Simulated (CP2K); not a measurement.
# GeH2 (SMILES [GeH2]) at GFN2-xTB

What is the vertical ionisation energy of GeH2 at GFN2-xTB? 

The calculation is run with CP2K 2026.2.

## Step 1: The structure to begin with

The species is GeH2 (3 atoms), meant as a singlet with charge 0. SMILES: `[GeH2]`. The coordinates come from a PBE0-D4/def2-TZVP relaxation.

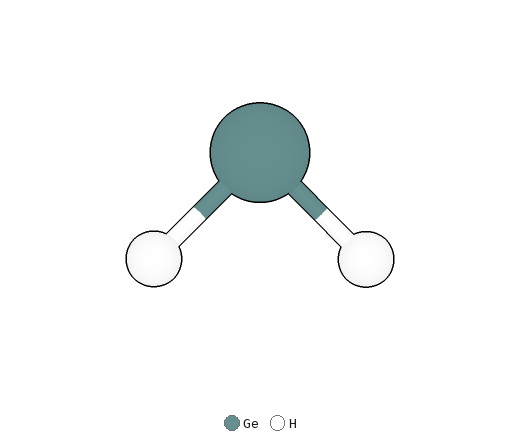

The structure, seen from a chosen angle (germanium teal, hydrogen white).

## Step 2: The energy at GFN2-xTB

Input file molecule.xyz:

```xyz
3

Ge    -0.570100     0.405100    -0.263700
H      0.783000     0.743600     0.509000
H     -0.212900    -1.148700    -0.245300
```

Input file gas.inp:

```
&global
 project_name gas
 run_type ENERGY
 print_level MEDIUM
&end global

&force_eval
 method Quickstep
 &dft
  ! Quickstep
  &qs
   method XTB
   eps_default 1.0E-10
   &xtb
    gfn_type TBLITE
    &tblite
     method GFN2
    &end tblite
    check_atomic_charges F
   &end xtb
  &end qs
  ! isolated system
  &poisson
   periodic NONE
   poisson_solver ANALYTIC
  &end poisson
  &scf
   scf_guess ATOMIC
   eps_scf 1.0E-07
   max_scf 150
   added_mos 2
   &diagonalization
    algorithm STANDARD
   &end diagonalization
   &mixing
    method DIRECT_P_MIXING
    alpha 0.4
   &end mixing
   &smear ON
    method FERMI_DIRAC
    electronic_temperature [K] 300
   &end smear
  &end scf
  ! extra output
  &print
   &moments
    periodic F
    reference COM
    max_moment 1
   &end moments
   &mo ON
    energies T
    occupation_numbers T
    ndigits 6
    &each
     qs_scf 0
    &end each
    add_last NUMERIC
   &end mo
   &hirshfeld OFF
   &end hirshfeld
  &end print
 &end dft
 &subsys
  &cell
   abc 9.4 9.9 8.8
   periodic NONE
  &end cell
  &topology
   coord_file_name molecule.xyz
   coord_file_format XYZ
   &center_coordinates
   &end center_coordinates
  &end topology
 &end subsys
&end force_eval
```

The run is started by

```bash
OMP_NUM_THREADS=1 cp2k.psmp -i gas.inp > gas.out 2>&1
```

The program printed, shortened:

```text
CP2K| version string:                                       CP2K version 2026.2
[...]
 GLOBAL| Method name                                                        CP2K
[...]
 GLOBAL| Run type                                                         ENERGY
[...]
                             - Atoms:                                          3
[...]
                             - Spherical basis functions:                     11
[...]
 Number of electrons:                                                          6
[...]
  *** SCF run converged in     7 steps ***
[...]
  Fermi energy:                                                -0.31511506675676
[...]
 TB_DIPOLE| Moment [Debye]         -0.98831405       0.70209149      -0.45716563
 TB_DIPOLE| Derivative [a.u.]       0.00000000       0.00000000       0.00000000
[...]
 ENERGY| Total FORCE_EVAL ( QS ) energy [hartree]             -2.920338818101853
[...]
```

Wall time 0.93 s (1 thread of Intel Xeon at 2.60GHz (Ice Lake), shared host); peak memory 0.19 GiB.

## Step 3: The doublet cation

molecule.xyz is that of step 2.

Input file gas.inp:

```
&global
   project_name gas
   run_type ENERGY
   print_level MEDIUM
&end global

&force_eval
   method QS
   &dft
      charge 1
      multiplicity 2
      spin_polarized T
      # Quickstep
      &qs
         method XTB
         eps_default 1.0E-10
         &xtb
            gfn_type TBLITE
            &tblite
               method GFN2
            &end tblite
            check_atomic_charges F
         &end xtb
      &end qs
      # cluster boundary conditions
      &poisson
         periodic NONE
         poisson_solver ANALYTIC
      &end poisson
      # self-consistent field
      &scf
         scf_guess ATOMIC
         eps_scf 1.0E-07
         max_scf 150
         added_mos 2
         &diagonalization
            algorithm STANDARD
         &end diagonalization
         &mixing
            method DIRECT_P_MIXING
            alpha 0.4
         &end mixing
         &smear ON
            method FERMI_DIRAC
            electronic_temperature [K] 300
            fixed_magnetic_moment 1.0
         &end smear
      &end scf
      # extra output
      &print
         &moments
            periodic F
            reference COM
            max_moment 1
         &end moments
         &mo ON
            energies T
            occupation_numbers T
            ndigits 6
            &each
               qs_scf 0
            &end each
            add_last NUMERIC
         &end mo
         &hirshfeld OFF
         &end hirshfeld
      &end print
   &end dft
   # structure
   &subsys
      # vacuum box
      &cell
         abc 9.4 9.9 8.8
         periodic NONE
      &end cell
      &topology
         coord_file_name molecule.xyz
         coord_file_format XYZ
         &center_coordinates
         &end center_coordinates
      &end topology
   &end subsys
&end force_eval
```

The run is started by

```bash
OMP_NUM_THREADS=1 cp2k.psmp gas.inp > gas.out
```

The program printed, shortened:

```text
CP2K| version string:                                       CP2K version 2026.2
[...]
 GLOBAL| Method name                                                        CP2K
[...]
 GLOBAL| Run type                                                         ENERGY
[...]
                             - Atoms:                                          3
[...]
                             - Spherical basis functions:                     11
[...]
 Number of electrons:                                                          3
[...]
  *** SCF run converged in    11 steps ***
[...]
  Fermi energy:                                                -0.67359367550384
[...]
 TB_DIPOLE| Moment [Debye]          1.69577820      -1.20485833       0.78439680
 TB_DIPOLE| Derivative [a.u.]       0.00000000       0.00000000       0.00000000
[...]
 ENERGY| Total FORCE_EVAL ( QS ) energy [hartree]             -2.384027467856690
[...]
```

Wall time 0.95 s (1 thread of Intel Xeon at 2.60GHz (Ice Lake), shared host); peak memory 0.19 GiB.

## Step 4: Outcome

Level: GFN2-xTB.

| quantity | value |
| --- | --- |
| singlet GeH2: total energy | -2.92034 Eh |
| singlet GeH2: dipole moment (from atomic charges alone) | 1.30 D |
| singlet GeH2: HOMO energy | -10.48 eV |
| singlet GeH2: LUMO energy | -7.64 eV |
| singlet GeH2: HOMO–LUMO gap | 2.83 eV |
| singlet GeH2: dispersion energy | -2.12 kJ/mol |
| doublet cation: total energy | -2.38403 Eh |
| doublet cation: HOMO energy (highest over α and β) | -19.37 eV |
| doublet cation: LUMO energy (lowest over α and β) | -18.80 eV |
| doublet cation: dispersion energy | -0.77 kJ/mol |
| vertical ionisation energy (to the doublet cation) | 14.594 eV |

What this shows: The vertical ionisation energy comes to 14.59 eV (337 kcal/mol). xTB total energies overstate such differences by several eV unless an empirical shift is taken off; none is applied here. The dipole (singlet GeH2) comes from point charges on the atoms alone, without atomic dipoles, so it is partial.
